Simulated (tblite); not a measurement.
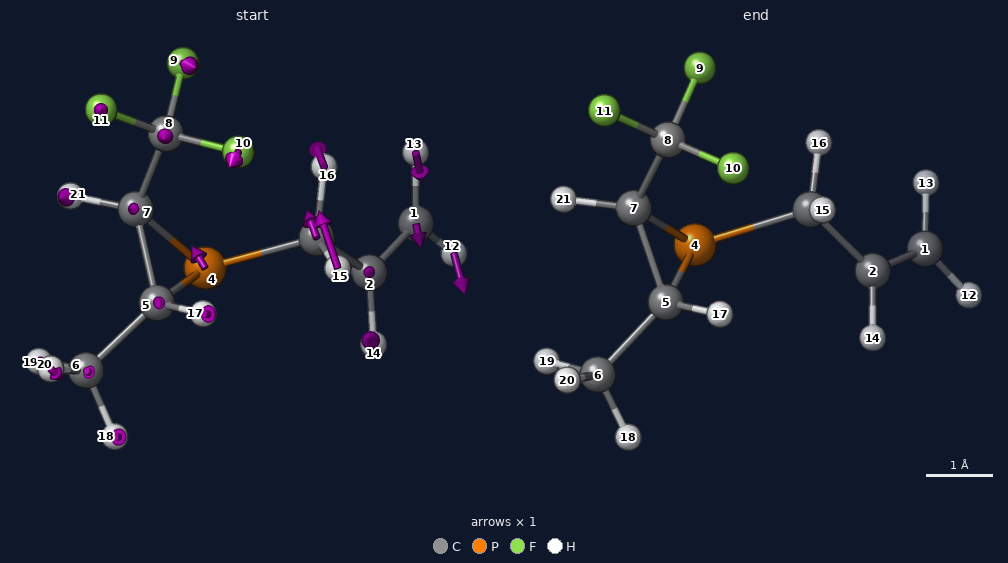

The structure of C$_{7}$H$_{10}$F$_{3}$P before (left) and after (right) a relaxation, at one scale. The purple arrows give the displacements, at their true length.

Style: ball-and-stick. Shown at a tilt.

These are results of GFN2-xTB geometry optimisation, gas phase in tblite 0.8.0, not measurements. 

> Summarise the run.

After 122 geometry steps the energy has fallen by 0.228 eV. The atom that moves furthest after the best rigid fit is an H atom (0.95 Å). Largest moves by element: H 0.95 Å, C 0.54 Å, F 0.50 Å, P 0.44 Å. Among the contacts that change: C–P 1.829 → 1.876 Å, C–C 1.343 → 1.320 Å, C–C 1.487 → 1.508 Å, C–F 1.363 → 1.345 Å. Bond angles that change, for instance: C–C–P 101.4° → 108.7°, P–C–H 111.7° → 107.7°, C–C–H 118.5° → 115.1°. Groups turn about C–P by about 40°, C–C by about 20°. Cost: 1.1 s on 1 thread of Arm Neoverse V1, on a shared host.
